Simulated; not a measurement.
# C2H7AlFN (SMILES [CH3][Al]([F])[CH2]N): what the fields show

Input

```
crystal:
  periodic: [false, false, false]
  atoms:
    - {symbol: C, position_ang: [-2.133207, 0.747997, 0.464008]}
    - {symbol: Al, position_ang: [-0.206058, 0.552514, 0.293382]}
    - {symbol: F, position_ang: [0.730699, 1.793448, 0.878341]}
    - {symbol: C, position_ang: [0.806104, -0.946692, -0.492880]}
    - {symbol: N, position_ang: [2.276652, -0.855837, -0.517673]}
    - {symbol: H, position_ang: [-2.681014, -0.105538, 0.057138]}
    - {symbol: H, position_ang: [-2.421005, 0.862671, 1.513914]}
    - {symbol: H, position_ang: [-2.479843, 1.647856, -0.054067]}
    - {symbol: H, position_ang: [0.457166, -1.121065, -1.519206]}
    - {symbol: H, position_ang: [0.529792, -1.877881, 0.019342]}
    - {symbol: H, position_ang: [2.564986, -0.030725, -1.029438]}
    - {symbol: H, position_ang: [2.632727, -0.721948, 0.421040]}
basis:
  gaussian: {orbitals: def2-TZVPP}
hamiltonian: {xc: pbe0, dispersion: d4}
output: {orbitals: {seedname: orbitals}}
```

Launched as:

```sh
dft run in.yaml --threads 4 --pin off --events-out ev --progress --plain --max-ram 10444MiB
```

Geometry: PBE0-D4/def2-TZVP.

All numbers below come from RKS PBE0-D4/def2-TZVPP.

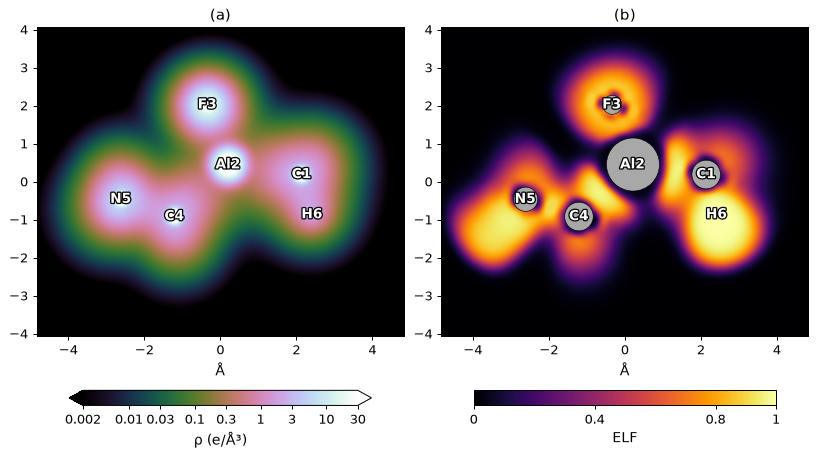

Figure 1. (a) electron density; (b) ELF on the plane of atoms Al2, C4 and N5. Grey discs cover the atomic cores in the ELF map.

Describe what can be read from this map.

Answer. Atoms in the plane: C, Al, F, N and H. C–N (1.47 Å): ρ at the midpoint is about 1.8 e/Å³; the ELF peaks at about 0.90 between the atoms, as expected for localised, covalent bonding. Al–F (1.66 Å): the density is about 0.88 e/Å³ at the midpoint; the ELF peaks at about 0.85 in the valence shell of F, 0.5 Å from its nucleus, and is about 0.35 at the midpoint. C–Al (1.94 Å): ρ is about 0.73 e/Å³ halfway; the ELF peaks at about 0.95 in the valence shell of C, 0.7 Å from its nucleus, and is about 0.85 at the midpoint. C–H (1.09 Å): ρ at the midpoint is about 1.9 e/Å³; the ELF climbs to about 1 towards the hydrogen, as it does in any bond to H (an ordinary covalent bond to hydrogen). The ELF also peaks beside N5 and F3, away from the bonds: lone-pair regions.

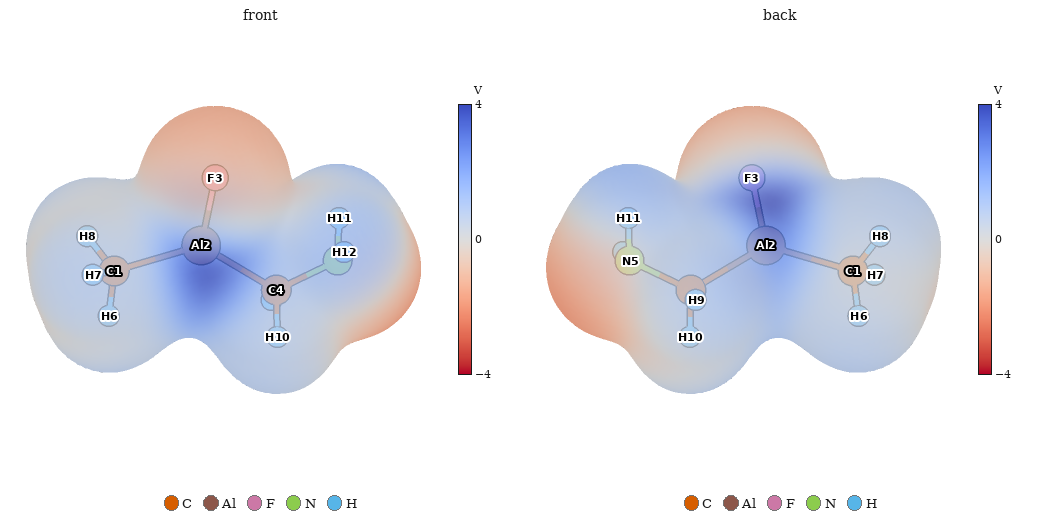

Figure 2. The electrostatic potential painted on the density surface at 0.002 e/bohr³, seen from the front and from behind; red is negative and blue positive.

Where is the surface potential most negative and most positive?

Answer. The most negative region (about −1.9 V) lies over N5, the most positive (about +3.5 V) over Al2. N5 is a likely acceptor of a hydrogen bond.

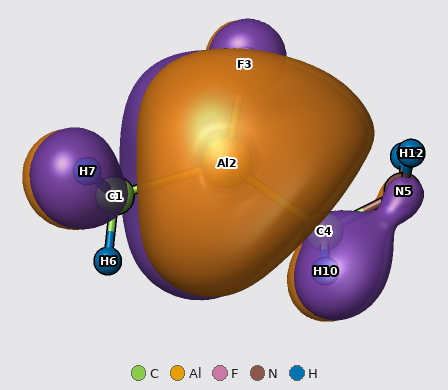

Figure 3. The LUMO at ±0.05 Å⁻³ᐟ² (orange and purple are the two phases), seen across its widest extent.

What is the character of this orbital?

Answer. By Hirshfeld shares it lies mainly on Al2 (about 70 %), C4 (about 5 %) and C1 (about 5 %). Its energy is −0.45 eV.

Cost: the PBE0-D4/def2-TZVPP single point behind this (12 atoms in its input) needed 2.7 s on 4 threads of Arm Neoverse V1. The host was shared with other jobs. The program was a development build.
